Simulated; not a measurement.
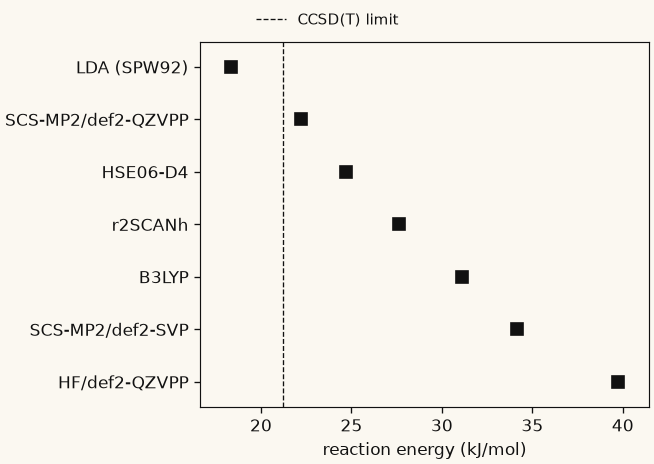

Electronic reaction energy of InSiH₃OClF ([F][In]([Cl])[O][SiH3]) + H₂O (O) → InSiH₄O₂Cl ([OH][In]([Cl])[O][SiH3]) + HF (F) (SMILES in brackets) at several levels (functionals in def2-TZVPP unless a basis is named), isolated molecules at PBE0-D4 triple-zeta geometries, minima by their frequencies, no zero-point or thermal terms. The line is frozen-core CCSD(T) at the basis limit (MP2 extrapolated from triple and quadruple zeta, plus CCSD(T) less MP2 in a smaller set). No dispersion term is added to r2SCANh and B3LYP. The distance of SCS-MP2/def2-QZVPP and SCS-MP2/def2-SVP to the limit includes basis error. Core potentials past Kr.

### What range do the values span, the line included?

From 18.4 kJ/mol (LDA (SPW92)) to 39.7 kJ/mol (HF/def2-QZVPP).

### Which level comes closest to the line (CCSD(T) limit), and which misses most?

Closest SCS-MP2/def2-QZVPP (22.2 kJ/mol), against 21.2 kJ/mol; farthest HF/def2-QZVPP (39.7 kJ/mol).

Caveats: outer-core shells are correlated without core-valence functions, which makes the correlated values less sure; spin-orbit coupling is left out, and with In it can shift these values; one conformer of each flexible molecule.
